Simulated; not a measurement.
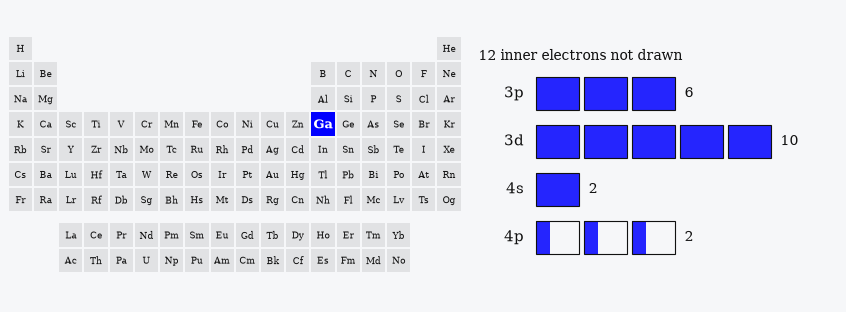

Figure 1. Left, the place of gallium in the periodic table; right, the outer shells as the input fills them: a box for each of the 2l + 1 orbitals, shaded by the share of the shell that is filled, with the electron count at the right.

# Atomic calculation for Ga⁻

- system: Ga⁻, configuration [Ar] 3d10 4s2 4p2.
- method: scalar-relativistic Kohn-Sham, PBE, spin-polarised, spherical densities, point nucleus (a radial solver)

The input:
```
Z 31
configuration [Ar] 3d10 4s2 4p2
relativity scalar-relativistic
functional pbe,pbe
spin polarised
nucleus point
c 137.035999084
```

Energies in input and log are in hartree, lengths in bohr.

Output:
```
1s      1   1.0000        -376.13467855
2s      1   1.0000         -46.62844821
2p      1   3.0000         -40.61367932
3s      1   1.0000          -5.71554818
3p      1   3.0000          -3.90358760
3d      1   5.0000          -0.97148802
4s      1   1.0000          -0.54321252
1s      2   1.0000        -376.12485390
2s      2   1.0000         -46.61027197
2p      2   3.0000         -40.59591907
3s      2   1.0000          -5.68702495
3p      2   3.0000          -3.87497619
3d      2   5.0000          -1.06707842
4s      2   1.0000          -1.08452989
4p      2   0.0000          -0.18579216
Etot 2.3604403993032544e+91
Ekin 2.97740485574564e+46
Encl -1.8436167526455754e+46
Eh 2.3604403993032544e+91
Exc -3.208522339764926e+60
err 2.9548296923487524e+67
it 149
```

What the run reported:

- outcome: not converged
- total energy: 23604403993032544182135863060273599929799377891947972355730587097801476121793564539566948352.0000 hartree
- kinetic energy: 29774048557456399457265648944698513396298940416.0000 hartree
- electron–nucleus energy: −18436167526455753730253537929428079783977156608.0000 hartree
- Hartree energy: 23604403993032544182135863060273599929799377891947972355730587097801476121793564539566948352.0000 hartree
- exchange–correlation energy: −3208522339764926176072797855314203595254996847201833472491520.0000 hartree
- SCF iterations: 149
- hardware: 1 CPU thread, shared host
- wall time: 2.5 s

What went wrong:

The run did not meet its convergence test in 149 iterations, so its last values are not results.
